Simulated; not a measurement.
C₂H₁₂ClNSi₄

| atom | x (Å) | y (Å) | z (Å) |
| --- | --- | --- | --- |
| Si | -1.3843 | -0.4233 | -1.2852 |
| Cl | -1.7268 | -2.4490 | -0.6522 |
| Si | -0.9697 | 0.6018 | 0.7971 |
| Si | -3.4522 | 0.0490 | -2.3142 |
| Si | 0.4692 | -0.7370 | -2.7080 |
| H | -0.6810 | 2.0759 | 0.7304 |
| H | 0.2059 | -0.0938 | 1.4328 |
| H | -2.1766 | 0.3836 | 1.6721 |
| H | -4.5378 | -0.1420 | -1.2872 |
| H | -3.5705 | 1.4325 | -2.8913 |
| H | -3.6638 | -0.9556 | -3.4169 |
| H | 1.5743 | -1.3674 | -1.9009 |
| H | 0.9941 | 0.5175 | -3.3495 |
| H | 0.0663 | -1.7032 | -3.7915 |
| N | -0.9020 | 2.4288 | -2.1765 |
| C | -0.7157 | 3.5309 | -2.5213 |
| C | -0.4838 | 4.9025 | -2.9503 |
| H | 0.5568 | 5.2070 | -2.7214 |
| H | -1.1766 | 5.5918 | -2.4279 |
| H | -0.6476 | 4.9975 | -4.0421 |

At this geometry the atoms fall into two loosely joined parts.

Computed with DFT PBE, Gaussian basis def2-SVP.

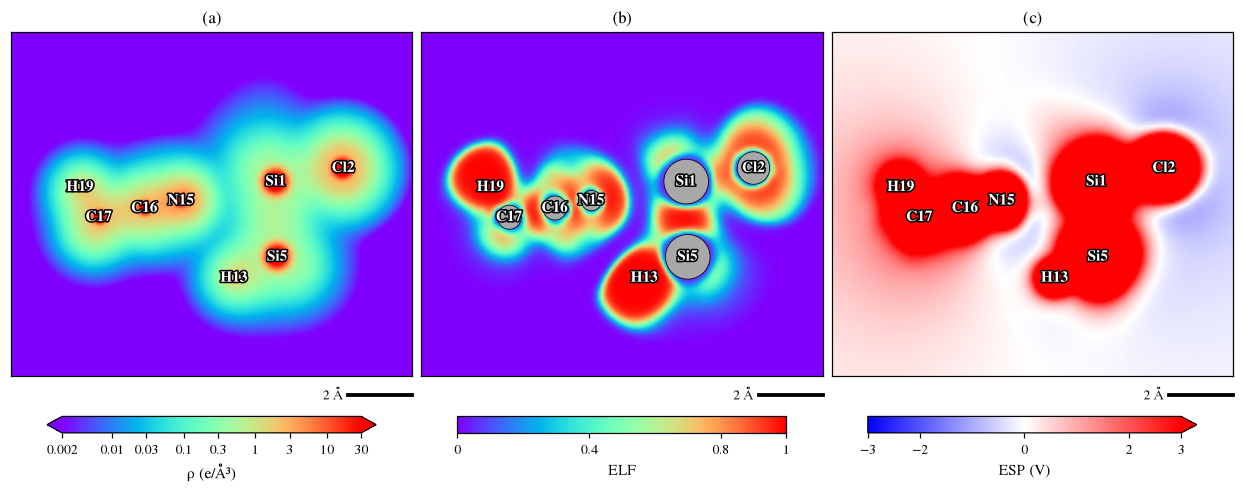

Figure 1. (a) total electron density; (b) electron localisation function; (c) electrostatic potential on the plane of atoms Si1, Si5 and H13. Grey discs cover the atomic cores in the ELF map.

What do the fields say about this system?

Atoms in the plane: Si, Cl, H, N and C. C–N (1.17 Å): ρ is about 3.3 e/Å³ halfway; the ELF peaks at about 0.85 between the atoms: a short, multiple covalent bond. C–C (1.46 Å): ρ at the midpoint is about 1.8 e/Å³; the ELF peaks at about 0.95 between the atoms, as expected for localised, covalent bonding. Si–Cl (2.15 Å): ρ is about 0.71 e/Å³ halfway; the ELF peaks at about 0.85 between the atoms (a shared but strongly polarised pair). Si–Si (2.36 Å): the density is about 0.61 e/Å³ at the midpoint; the ELF peaks at about 1 between the atoms: localised, covalent bonding. C–H (1.11 Å): ρ is about 1.9 e/Å³ halfway; the ELF climbs to about 1 towards the hydrogen, as it does in any bond to H; an ordinary covalent bond to hydrogen. The ELF also peaks beside Cl2, away from the bonds: lone-pair regions. In this plane, outside the dense part of the molecule, the potential is most negative (−0.9 V) near Cl2.

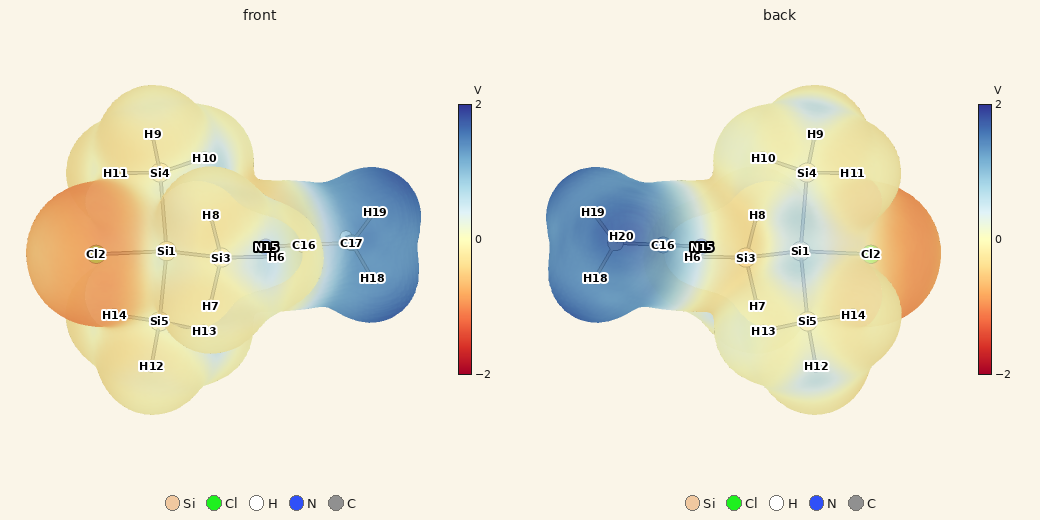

Figure 2. The molecular electrostatic potential painted on the density surface at 0.002 e/bohr³, seen from the front and from behind; red is negative and blue positive.

Which sites attract a positive test charge, and which a negative one?

A positive charge is drawn to the negative regions and a negative charge to the positive ones. The most negative region (about −0.9 V) lies over Cl2, the most positive (about +1.7 V) over H18, H19 and H20.

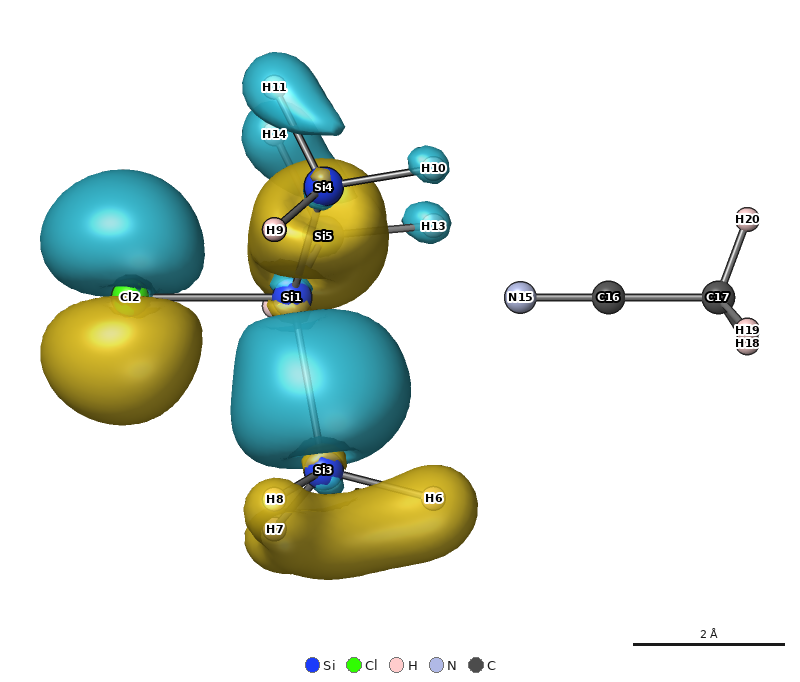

Figure 3. The HOMO at ±0.08 Å⁻³ᐟ² (yellow and cyan are the two phases), seen from one side.

What is the character of this orbital?

It lies mainly on Cl2 (about 35 %), Si1 (about 20 %), Si3 (about 20 %), Si4 (about 5 %) and Si5 (about 5 %). It is one of a degenerate set, so its orientation is arbitrary. Its energy is −6.18 eV.

Cost: the PBE relaxation behind this (20 atoms in its input) took 44 s on 4 threads of Intel Xeon Platinum 8259CL (Skylake/Cascade Lake), with a peak memory of 0.35 GiB. Launch command: `dft run input.yaml --threads 4 --pin off --max-ram 10240MiB --backend cpu --events-out ev --progress --plain --runs-dir out`. The host was shared, so the time is rough. The program was a development build.
